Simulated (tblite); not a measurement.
Run report: C3H10Cl2Si2, frequency calculation

System: C3H10Cl2Si2.
Method: GFN2-xTB harmonic vibrations, gas phase (tblite 0.8.0).

It belongs to a series of runs on one base structure; here: H on C replaced by Cl.

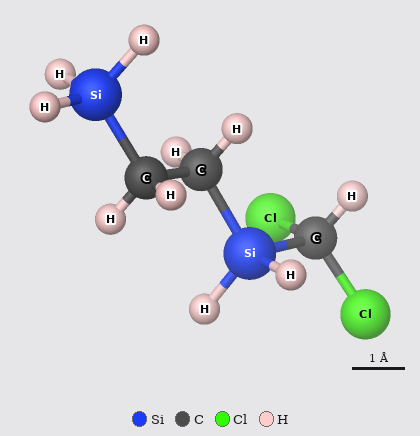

*The input geometry (ball-and-stick view, seen at a tilt).*

## Input file
```
{"job": {"kind": "ir", "xc": "GFN2-xTB", "basis": "xTB"}, "charge": 0, "multiplicity": 1}
Si    -2.948443     0.013171     0.746109
C     -1.454553     0.150964    -0.426875
C     -0.125432    -0.143737     0.270942
Si     1.346077     0.021883    -0.915072
C      2.964956    -0.319242     0.073572
Cl     4.344791    -0.271586    -1.041066
Cl     3.167156     0.928642     1.320149
H     -2.997051    -1.343039     1.297006
H     -4.174088     0.292510    -0.002246
H     -2.790396     0.979311     1.834781
H     -1.416249     1.152027    -0.858454
H     -1.575587    -0.533865    -1.267452
H     -0.004848     0.536893     1.116232
H     -0.158411    -1.151019     0.692582
H      1.316938    -0.980672    -1.983956
H      1.483003     1.375080    -1.451029
H      3.015139    -1.278607     0.584865
```

The first line tells a small driver script what to run in tblite; the rest is the geometry in Å.

Run as:
```bash
OMP_NUM_THREADS=1 python <driver script> task.json out
```

## Output
```
mode    cm-1     km/mol
  1      30.3      0.82
  2      45.7      0.21
  3      55.4      1.13
  4      88.8      0.10
  5     126.6      0.08
  6     138.5      0.02
  7     160.6      3.16
  8     223.7      2.65
  9     257.6      4.44
 10     282.2      0.99
 11     446.6     23.38
 12     509.8     43.97
 13     534.7     56.68
 14     549.5      2.93
 15     630.5     28.52
 16     667.8     41.14
 17     697.4     63.51
 18     713.8    274.01
 19     753.7     70.33
 20     759.0     89.52
 21     771.3    147.04
 22     777.5    170.94
 23     784.1    333.53
 24     788.2    206.59
 25     794.5    167.46
 26     824.6     15.99
 27    1064.0     44.95
 28    1066.2      0.08
 29    1120.4      9.00
 30    1167.2     46.96
 31    1194.1     61.18
 32    1260.6      1.16
 33    1309.7      0.87
 34    1464.2      1.46
 35    1491.0      1.43
 36    2254.8     75.58
 37    2258.4    433.58
 38    2263.9    297.35
 39    2272.1    313.02
 40    2291.1    173.73
 41    2955.2      8.62
 42    2961.1      2.84
 43    2971.7     34.33
 44    2974.1     59.89
 45    2989.5     27.48
```

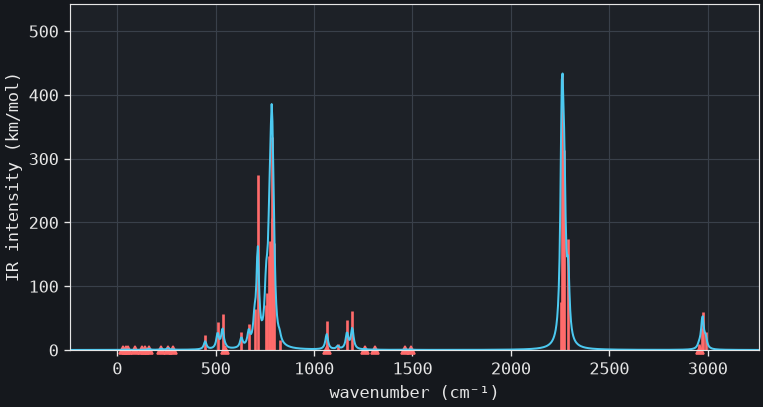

*Harmonic infrared spectrum, unscaled: sticks (degenerate modes added up, dark ones marked on the axis) with a Lorentzian envelope of 16 cm⁻¹ full width, scaled to the tallest stick.*

45 modes from 30 to 2990 cm⁻¹, none imaginary. The strongest line is at 2258 cm⁻¹ (434 km/mol).

## Results in brief

- outcome: converged
- total energy: −654.8561 eV
- zero-point energy: 71.1100 kcal/mol
- hardware: 1 CPU thread, shared host
- wall time: 0.73 s
- peak memory: 0.18 GiB

Hardware: one thread of Arm Neoverse V2. The machine was shared with other jobs.
